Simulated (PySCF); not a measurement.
**C8H9NSi: density, localisation and related maps**

```xyz
19

N    -1.2785    2.3922   -2.0372
C    -1.0609    1.5518   -1.2939
C    -0.7734    0.4885   -0.3557
C     0.6426    0.0112   -0.5902
C     1.5708   -0.1246    0.3432
Si    3.3149   -0.7528    0.0202
C    -1.1149    0.9670    1.0301
C    -2.1295    0.2397    1.5112
C    -2.5226   -0.7561    0.5332
C    -1.7635   -0.6360   -0.5608
H     0.8467   -0.2464   -1.6216
H     1.3190    0.1373    1.3636
H     3.5823   -1.8514    0.9511
H     4.2574    0.3412    0.2624
H     3.4180   -1.2176   -1.3622
H    -0.6118    1.7950    1.4935
H    -2.6004    0.3529    2.4713
H    -3.3107   -1.4707    0.6889
H    -1.7950   -1.2119   -1.4662
```

Geometry: GFN2-xTB.

Computed with PySCF 2.14.0, PBE0/pcSseg-1, SCF density, gas phase, non-relativistic.

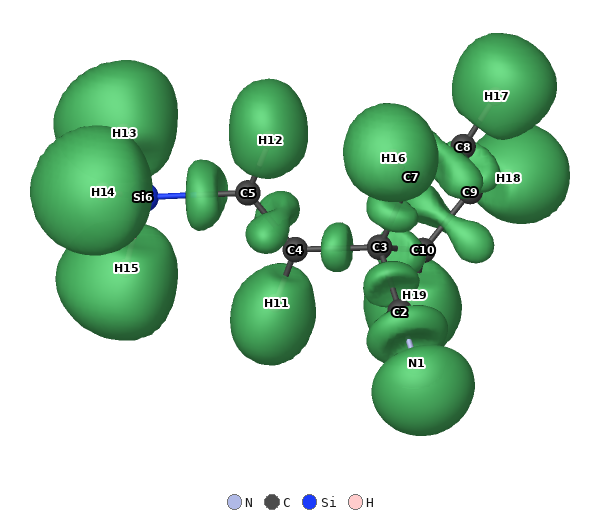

Figure 1. Isosurface of the electron localisation function at 0.8 (green), seen across its widest extent. Core shells and regions of very low density are left out.

### What do the ELF domains correspond to?

At this value the surface marks out eight regions between bonded C–C atoms (shared pairs), one region between bonded C–N atoms (shared pairs), one region between bonded C–Si atoms (shared pairs), nine regions around hydrogen nuclei and one lobe on N, pointing away from the bonds (lone pairs).


C–N (1.14 Å): the ELF peaks at about 0.85 between the atoms (a multiple bond). C–C (1.32 Å): the ELF peaks at about 0.90 between the atoms (a short, multiple covalent bond).

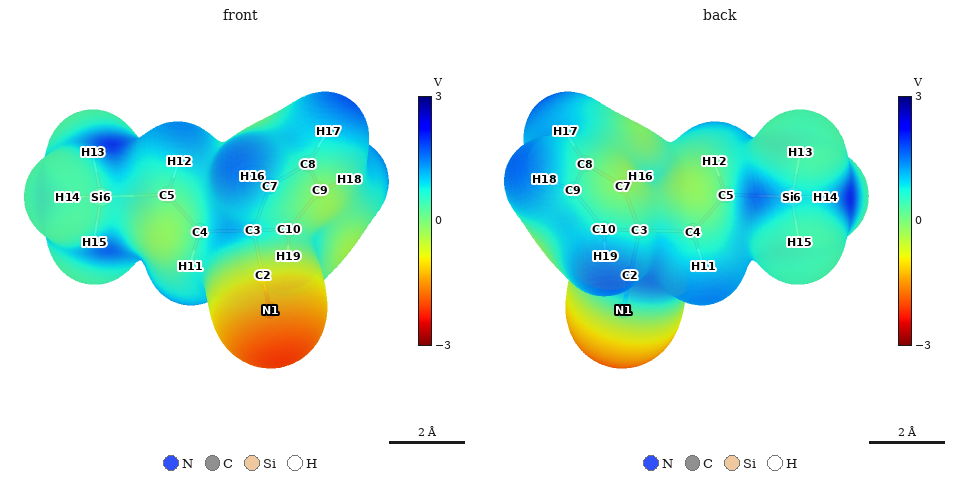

Figure 2. The electrostatic potential painted on the density surface at 0.004 e/bohr³, seen from the front and from behind; red is negative and blue positive.

### Where is the surface potential most negative and most positive?

The most negative region (about −2.1 V, or −48 kcal/mol for a unit charge) lies over N1, the most positive (about +1.9 V, or +44 kcal/mol for a unit charge) over Si6. N1 is a likely acceptor of a hydrogen bond.

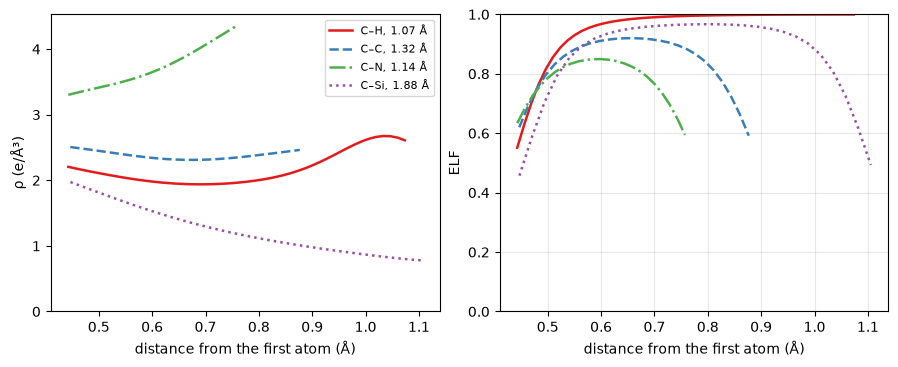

Figure 3. Total electron density and electron localisation function along straight lines between neighbouring atoms. The curves leave out the atomic cores.

### What can be read from the curves?

C–H (1.07 Å): ρ is about 2.1 e/Å³ halfway; the ELF climbs to about 1 towards the hydrogen, as it does in any bond to H (a covalent bond by its length).
C–C (1.32 Å): ρ at the midpoint is about 2.3 e/Å³; the ELF peaks at about 0.90 between the atoms: a multiple bond.
C–N (1.14 Å): ρ is about 3.6 e/Å³ halfway; the ELF peaks at about 0.85 between the atoms; a short, multiple covalent bond.
C–Si (1.88 Å): ρ at the midpoint is about 0.93 e/Å³; the ELF peaks at about 0.95 between the atoms; a covalent bond.

The PBE0/pcSseg-1 NMR shielding run behind this (19 atoms in its input) needed 1.8 min (wall time) on one thread of Arm Neoverse N1, with a peak memory of 0.97 GiB. The host was shared with other jobs, which can slow a run.
